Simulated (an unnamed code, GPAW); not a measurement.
# Work function of a 11-layer slab of Pt(110) at several levels, part 2 of 4

Wanted: work functions and dipole of a 11-layer slab of Pt(110).

GPAW 26.7.0 and the unnamed code; unnamed-code plane waves; slab in vacuum with a dipole correction, relaxation (the session's first sound run).

So far: Starting point; Relaxing the atoms.

## (2) Relaxing the atoms (continued)

The electrostatic potential energy of an electron (with the applied field's), less the Fermi level, planar mean oscillates, so the rows of the table below give means over windows of 1.45 Å about each position, cut where the curve ends. Its maxima inside the range that stand out by 2 % of the span (Å: eV): 7.7: -9.59, 9.1: -10.3, 10.4: -10.2, 11.9: -10.2, 13.2: -8.95, 14.7: -9.31, 16.1: -9.18, 17.6: -9.42, 19.0: -7.44, 20.5: -12.6. Its minima: 7.1: -13.2, 8.4: -14.2, 9.7: -14.3, 11.2: -14.3, 12.5: -14.1, 13.9: -14.0, 15.4: -14.1, 16.8: -14.1, 18.3: -13.9, 19.9: -14.3, 20.9: -13.9.

Table of electrostatic potential energy of an electron (with the applied field's), less the Fermi level, planar mean by z; means over each step:

```
z (Å)  electrostatic potential energy of an electron (with the applied field's), less the Fermi level, planar mean (eV)
 0.72                                                                                                              5.33
 2.17                                                                                                              5.32
 3.62                                                                                                              5.31
 5.07                                                                                                              4.93
 6.52                                                                                                             -6.00
 7.97                                                                                                             -11.9
 9.42                                                                                                             -12.3
10.87                                                                                                             -12.3
12.32                                                                                                             -12.0
13.77                                                                                                             -11.6
15.22                                                                                                             -11.7
16.67                                                                                                             -11.7
18.12                                                                                                             -11.5
19.57                                                                                                             -11.6
21.02                                                                                                             -11.0
22.47                                                                                                              3.76
23.92                                                                                                              5.33
25.37                                                                                                              5.35
26.82                                                                                                              5.35
```

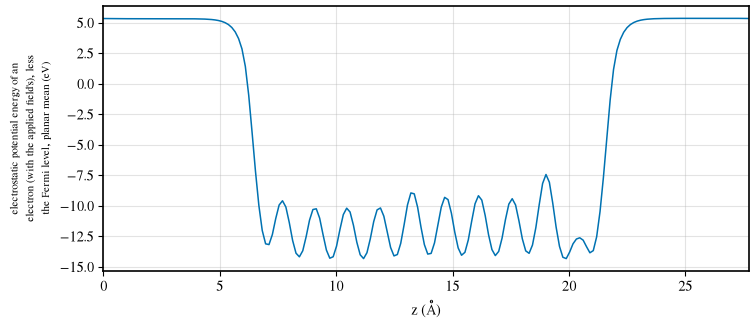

Electrostatic potential energy of an electron (with the applied field's), less the Fermi level, planar mean against z.

The valence density, planar mean oscillates, so the rows of the table below give means over windows of 1.45 Å about each position, cut where the curve ends. Its maxima inside the range that stand out by 2 % of the span (Å: e/Å³): 7.0: 1.46, 8.4: 1.53, 9.7: 1.52, 11.2: 1.53, 12.5: 1.51, 13.9: 1.51, 15.4: 1.51, 16.8: 1.52, 18.3: 1.51, 19.7: 1.53, 21.0: 1.49. Its minima: 7.7: 0.838, 9.1: 0.848, 10.4: 0.833, 11.9: 0.840, 13.2: 0.764, 14.7: 0.785, 16.1: 0.773, 17.6: 0.788, 19.0: 0.660, 20.5: 1.08.

Table of valence density, planar mean by z; means over each step:

```
z (Å)  valence density, planar mean (e/Å³)
 2.17                               6.2e-6
 3.62                               3.1e-4
 5.07                               0.0174
 6.52                                0.807
 7.97                                 1.20
 9.42                                 1.19
10.87                                 1.19
12.32                                 1.18
13.77                                 1.15
15.22                                 1.16
16.67                                 1.16
18.12                                 1.15
19.57                                 1.15
21.02                                 1.14
22.47                               0.0779
23.92                              0.00112
25.37                               2.2e-5
```

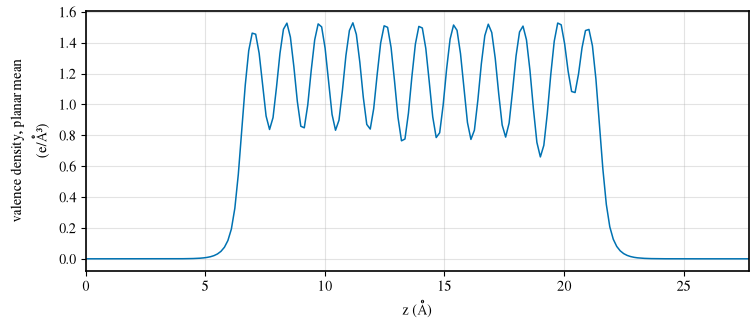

Valence density, planar mean, plotted against z.

The relaxation lowered the energy of the cell by 0.124 eV.

## (3) The slab's potential

With the geometry fixed, the planar mean of the potential gives the vacuum level on each side.

This step: GPAW, PAW setups; slab in vacuum (GPAW 26.7.0).

Contents of run.py:

```python
import json
import numpy as np
from ase import Atoms
from gpaw import GPAW, PW

slab = Atoms(
    ['Pt', 'Pt', 'Pt', 'Pt', 'Pt', 'Pt', 'Pt', 'Pt', 'Pt', 'Pt', 'Pt'],
    positions=[
        [0.00000, 0.00000, 7.00000],
        [1.96000, 1.38593, 8.38593],
        [0.00000, 0.00000, 9.77186],
        [1.96000, 1.38593, 11.15779],
        [0.00000, 0.00000, 12.54372],
        [1.96000, 1.38593, 13.98957],
        [0.00000, 0.00000, 15.41400],
        [1.96000, 1.38593, 16.84271],
        [0.00000, 0.00000, 18.25834],
        [1.96000, 1.38593, 19.77577],
        [0.00000, 0.00000, 21.02151]],
    cell=[[3.92, 0.0, 0.0], [0.0, 2.77186, 0.0], [0.0, 0.0, 27.85929]],
    pbc=[True, True, False])

slab.calc = GPAW(mode=PW(400), xc='PBE', kpts={'size': (8, 11, 1), 'gamma': True},
                 occupations={'name': 'fermi-dirac', 'width': 0.1}, nbands='160%',
                 convergence={'density': 1e-05}, maxiter=200,
                 poissonsolver={'dipolelayer': 'xy'},
                 symmetry={'tolerance': 1e-3}, txt='slab.txt')
result = {}
energy = slab.get_potential_energy()
fermi = slab.calc.get_fermi_level()
v = slab.calc.get_electrostatic_potential().mean((0, 1)) - fermi
n = slab.calc.get_pseudo_density().mean((0, 1))
L = slab.cell[2, 2]
z = np.arange(len(v)) * L / len(v)
low, high = slab.positions[:, 2].min(), slab.positions[:, 2].max()
below, above = np.interp([low - 4.8, high + 4.8], z, v)
slopes = [np.interp(x, z, np.gradient(v, z)) for x in (low - 4.8, high + 4.8)]
eps = np.array([[slab.calc.get_eigenvalues(k, s) for k in range(len(slab.calc.get_ibz_k_points()))]
                for s in range(slab.calc.get_number_of_spins())]) - fermi
top, bottom = eps[eps < 0].max(), eps[eps > 0].min()
dipole = slab.get_dipole_moment()[2]
print(f'energy {energy:.4f} eV, Fermi level {fermi:.4f} eV, dipole {dipole:.5f} e A')
print(f'potential 4.8 A off the faces, from the Fermi level: lower {below:.4f} eV, upper {above:.4f} eV')
print(f'slope of the potential there: lower {slopes[0]:.5f}, upper {slopes[1]:.5f} eV/A')
print(f'nearest levels on the mesh: {top:.4f} and {bottom:.4f} eV')
print('magnetic moment', round(slab.get_magnetic_moment(), 3))
result.update(energy=energy, fermi=fermi, dipole=dipole, below=below, above=above, slopes=slopes, edges=[top, bottom],
              z=z.tolist(), v=v.tolist(), n=n.tolist(), positions=slab.positions.tolist(),
              forces=slab.get_forces(apply_constraint=False).tolist(), moments=slab.get_magnetic_moments().tolist())
json.dump(result, open('result.json', 'w'))
```

Run with:

```bash
> OMP_NUM_THREADS=1 OPENBLAS_NUM_THREADS=1 python run.py
```

Numbers of over 12 decimals in the logs are rounded to 6 here.

Output:

```text
energy -67.8087 eV, Fermi level 4.1882 eV, dipole -0.00177 e A
potential 4.8 A off the faces, from the Fermi level: lower 5.2937 eV, upper 5.3243 eV
slope of the potential there: lower -0.00028, upper 0.00026 eV/A
nearest levels on the mesh: -0.0073 and 0.0030 eV
magnetic moment 0.0
```

This step gave:

```
dipole along the normal                    : -0.001766 e·Å
levels nearest the Fermi level on the mesh : -0.007256, 0.002977 eV from the Fermi level
upper work function                        : 5.324 eV
lower work function                        : 5.294 eV
```

The electrostatic potential energy of an electron (without an applied field's), less the Fermi level, planar mean oscillates, so the rows of the table below give means over windows of 1.44 Å about each position, cut where the curve ends. Its maxima inside the range that stand out by 2 % of the span (Å: eV): 7.6: -7.85, 9.1: -8.35, 10.4: -8.44, 11.9: -8.32, 13.3: -7.29, 14.7: -7.65, 16.1: -7.52, 17.5: -7.70, 19.0: -6.10, 20.4: -10.5. Its minima: 7.0: -14.9, 8.4: -15.9, 9.8: -16.0, 11.1: -16.0, 12.6: -15.8, 14.0: -15.7, 15.4: -15.7, 16.8: -15.8, 18.3: -15.6, 19.8: -16.1, 20.9: -15.4.

The electrostatic potential energy of an electron (without an applied field's), less the Fermi level, planar mean by z; means over each step:

```
z (Å)  electrostatic potential energy of an electron (without an applied field's), less the Fermi level, planar mean (eV)
 0.72                                                                                                                5.30
 2.16                                                                                                                5.29
 3.60                                                                                                                5.29
 5.04                                                                                                                4.94
 6.48                                                                                                               -5.61
 7.92                                                                                                               -11.8
 9.36                                                                                                               -12.2
10.80                                                                                                               -12.2
12.24                                                                                                               -12.0
13.68                                                                                                               -11.4
15.12                                                                                                               -11.6
16.56                                                                                                               -11.6
18.00                                                                                                               -11.5
19.44                                                                                                               -11.1
20.88                                                                                                               -11.7
22.32                                                                                                                3.03
23.76                                                                                                                5.28
25.20                                                                                                                5.32
26.64                                                                                                                5.32
```

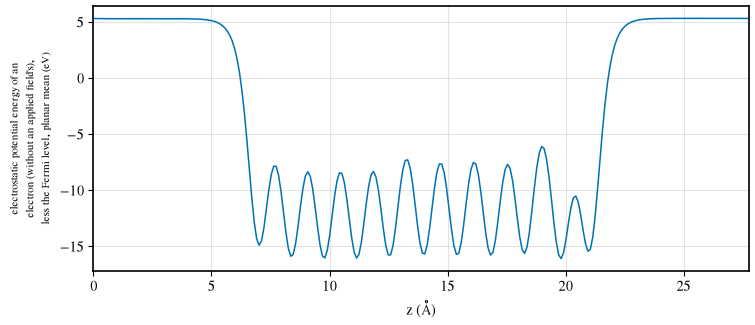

Electrostatic potential energy of an electron (without an applied field's), less the Fermi level, planar mean against z.

The pseudo valence density, planar mean oscillates, so the rows of the table below give means over windows of 2 Å about each position, cut where the curve ends. Its maxima inside the range that stand out by 2 % of the span (Å: e/Å³): 7.0: 1.52, 8.5: 1.53, 9.7: 1.54, 11.1: 1.57, 12.6: 1.55, 14.0: 1.55, 15.5: 1.53, 16.9: 1.52, 18.2: 1.49, 19.8: 1.57, 21.0: 1.53. Its minima: 7.6: 0.657, 9.1: 0.641, 10.5: 0.652, 11.8: 0.664, 13.2: 0.600, 14.7: 0.614, 16.1: 0.608, 17.5: 0.615, 19.0: 0.540, 20.4: 0.791.

Table of pseudo valence density, planar mean by z; means over each step:

```
z (Å)  pseudo valence density, planar mean (e/Å³)
    2                                      6.4e-6
    4                                     0.00138
    6                                       0.374
    8                                        1.07
   10                                        1.02
   12                                        1.13
   14                                       0.937
   16                                        1.11
   18                                       0.989
   20                                        1.08
   22                                       0.393
   24                                     0.00148
   26                                      6.5e-6
```

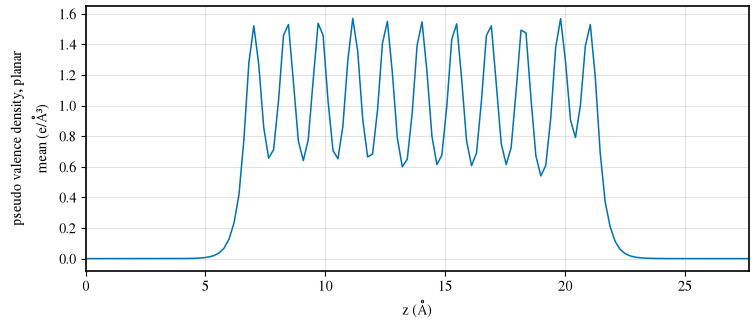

Pseudo valence density, planar mean against z.

Force by atom:

```
atom  x (eV/Å)  y (eV/Å)  z (eV/Å)  size
 Pt1      0.00      0.00      0.39  0.39
 Pt2      0.00      0.00     -1.08  1.08
 Pt3      0.00      0.00     -0.07  0.07
 Pt4      0.00      0.00      0.33  0.33
 Pt5      0.00      0.00      0.45  0.45
 Pt6      0.00      0.00      0.00  0.00
 Pt7      0.00      0.00      0.00  0.00
 Pt8      0.00      0.00      0.00  0.00
 Pt9      0.00      0.00      0.01  0.01
Pt10      0.00      0.00     -0.03  0.03
Pt11      0.00      0.00      0.00  0.00
```

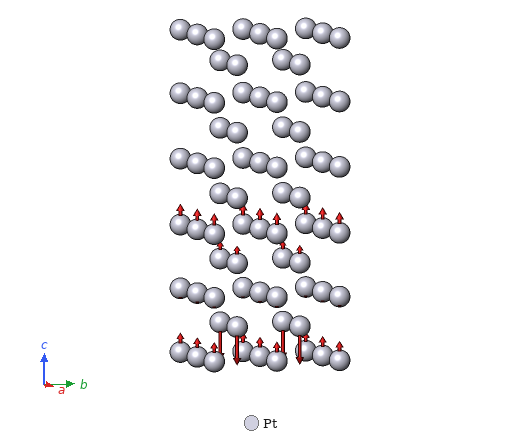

Force as arrows, the longest 1.08 eV/Å. 2×2×1 cells are drawn. Some periodic images of atoms are drawn too.

The potential is flat to 2.8e-4 eV/Å where it is read, so the vacuum is wide enough. The geometry is the other program's minimum; here the largest force on a free atom is 0.027 eV/Å.

## (4) Self-consistent run: xc = "RPBE"

The same geometry under RPBE, to see how far the functional moves the levels against the vacuum.

run.py, as its differences from that of step 3:

```diff
@@ -22,3 +22,3 @@
 
-slab.calc = GPAW(mode=PW(400), xc='PBE', kpts={'size': (8, 11, 1), 'gamma': True},
+slab.calc = GPAW(mode=PW(400), xc='RPBE', kpts={'size': (8, 11, 1), 'gamma': True},
                  occupations={'name': 'fermi-dirac', 'width': 0.1}, nbands='160%',
```

Output:

```text
energy -60.9313 eV, Fermi level 4.3019 eV, dipole -0.00190 e A
potential 4.8 A off the faces, from the Fermi level: lower 5.1318 eV, upper 5.1647 eV
slope of the potential there: lower -0.00045, upper 0.00026 eV/A
nearest levels on the mesh: -0.0066 and 0.0024 eV
magnetic moment 0.0
```

This step gave:

- dipole along the normal: -0.001900 e·Å
- levels nearest the Fermi level on the mesh: -0.006604, 0.002355 eV from the Fermi level
- upper work function: 5.165 eV
- lower work function: 5.132 eV

The electrostatic potential energy of an electron (without an applied field's), less the Fermi level, planar mean oscillates, so the rows of the table below give means over windows of 1.44 Å about each position, cut where the curve ends. Its maxima inside the range that stand out by 2 % of the span (Å: eV): 7.6: -7.93, 9.1: -8.43, 10.4: -8.53, 11.9: -8.41, 13.3: -7.37, 14.7: -7.74, 16.1: -7.60, 17.5: -7.78, 19.0: -6.19, 20.4: -10.6. Its minima: 7.0: -15.0, 8.4: -16.0, 9.8: -16.1, 11.1: -16.1, 12.6: -15.8, 14.0: -15.7, 15.4: -15.8, 16.8: -15.8, 18.3: -15.7, 19.8: -16.2, 20.9: -15.5.

Electrostatic potential energy of an electron (without an applied field's), less the Fermi level, planar mean against z; means over each step:

```
z (Å)  electrostatic potential energy of an electron (without an applied field's), less the Fermi level, planar mean (eV)
 0.72                                                                                                                5.13
 2.16                                                                                                                5.13
 3.60                                                                                                                5.12
 5.04                                                                                                                4.77
 6.48                                                                                                               -5.72
 7.92                                                                                                               -11.9
 9.36                                                                                                               -12.3
10.80                                                                                                               -12.2
12.24                                                                                                               -12.0
13.68                                                                                                               -11.5
15.12                                                                                                               -11.7
16.56                                                                                                               -11.6
18.00                                                                                                               -11.6
19.44                                                                                                               -11.2
20.88                                                                                                               -11.8
22.32                                                                                                                2.88
23.76                                                                                                                5.12
25.20                                                                                                                5.16
26.64                                                                                                                5.16
```

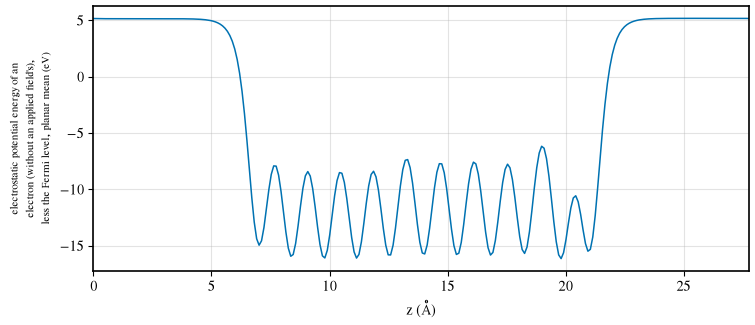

Electrostatic potential energy of an electron (without an applied field's), less the Fermi level, planar mean, plotted against z.

The pseudo valence density, planar mean oscillates, so the rows of the table below give means over windows of 2 Å about each position, cut where the curve ends. Its maxima inside the range that stand out by 2 % of the span (Å: e/Å³): 7.0: 1.52, 8.5: 1.53, 9.7: 1.54, 11.1: 1.57, 12.6: 1.55, 14.0: 1.55, 15.5: 1.54, 16.9: 1.52, 18.2: 1.49, 19.8: 1.57, 21.0: 1.53. Its minima: 7.6: 0.656, 9.1: 0.640, 10.5: 0.652, 11.8: 0.664, 13.2: 0.599, 14.7: 0.613, 16.1: 0.607, 17.5: 0.614, 19.0: 0.539, 20.4: 0.790.

Pseudo valence density, planar mean against z; means over each step:

```
z (Å)  pseudo valence density, planar mean (e/Å³)
    2                                      7.7e-6
    4                                     0.00139
    6                                       0.374
    8                                        1.07
   10                                        1.02
   12                                        1.13
   14                                       0.937
   16                                        1.11
   18                                       0.989
   20                                        1.08
   22                                       0.392
   24                                     0.00149
   26                                      7.7e-6
```

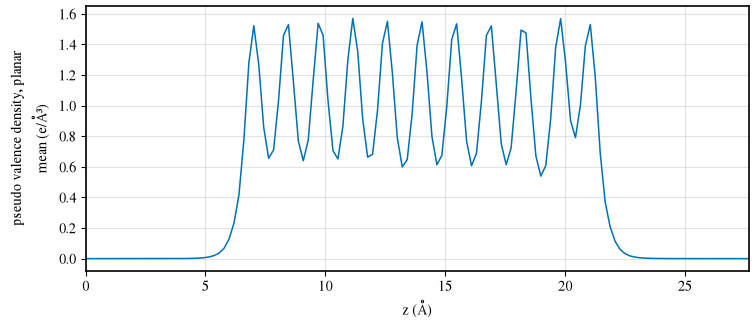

Pseudo valence density, planar mean against z.

Force by atom:

```
atom  x (eV/Å)  y (eV/Å)  z (eV/Å)  size
 Pt1      0.00      0.00      0.11  0.11
 Pt2      0.00      0.00     -1.13  1.13
 Pt3      0.00      0.00     -0.07  0.07
 Pt4      0.00      0.00      0.34  0.34
 Pt5      0.00      0.00      0.47  0.47
 Pt6      0.00      0.00      0.00  0.00
 Pt7      0.00      0.00      0.00  0.00
 Pt8      0.00      0.00      0.00  0.00
 Pt9      0.00      0.00      0.01  0.01
Pt10      0.00      0.00     -0.02  0.02
Pt11      0.00      0.00      0.29  0.29
```

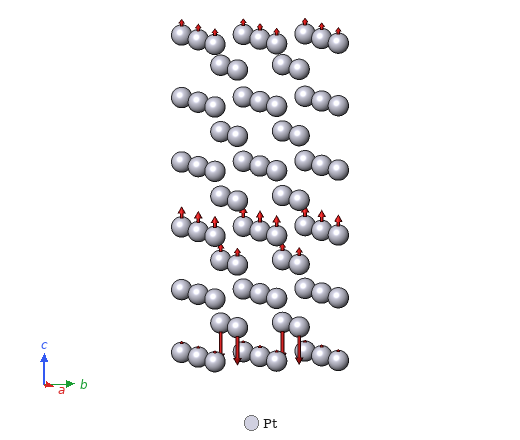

Force as arrows, the longest 1.13 eV/Å. 2×2×1 cells are drawn. Some periodic images of atoms are drawn too.

The upper face's work function is 5.165 eV, against 5.324 eV in the first plane-wave PBE run at this geometry.

## (5) Self-consistent run: xc = "vdW-DF2"

The same geometry under vdW-DF2, to see how far the functional moves the levels against the vacuum (the van der Waals functionals take revPBE setups).

run.py, as its differences from that of step 4:

```diff
@@ -22,3 +22,3 @@
 
-slab.calc = GPAW(mode=PW(400), xc='RPBE', kpts={'size': (8, 11, 1), 'gamma': True},
+slab.calc = GPAW(mode=PW(400), xc='vdW-DF2', kpts={'size': (8, 11, 1), 'gamma': True},
                  occupations={'name': 'fermi-dirac', 'width': 0.1}, nbands='160%',
```

Output:

```text
energy -1801.9009 eV, Fermi level 4.1936 eV, dipole -0.00127 e A
potential 4.8 A off the faces, from the Fermi level: lower 5.6520 eV, upper 5.6743 eV
slope of the potential there: lower -0.00039, upper 0.00042 eV/A
nearest levels on the mesh: -0.0075 and 0.0027 eV
magnetic moment 0.0
```

This step gave:

| Property | Result |
| --- | --- |
| dipole along the normal | -0.001265 e·Å |
| levels nearest the Fermi level on the mesh | -0.007451, 0.002659 eV from the Fermi level |
| upper work function | 5.674 eV |
| lower work function | 5.652 eV |

The upper face's work function is 5.674 eV, against 5.324 eV in the first plane-wave PBE run at this geometry.

(Part 2 of 4 ends here.)

[Logs are printed without paths, hosts, clocks, repeated set-up lines and the standing remarks that a program may print on its own settings, such as how far it seeks lower states.]

[Hosts, paths, dates, database ids (printed as entryN), source tags and the programs' standing remarks are cut or masked in the printed files.]
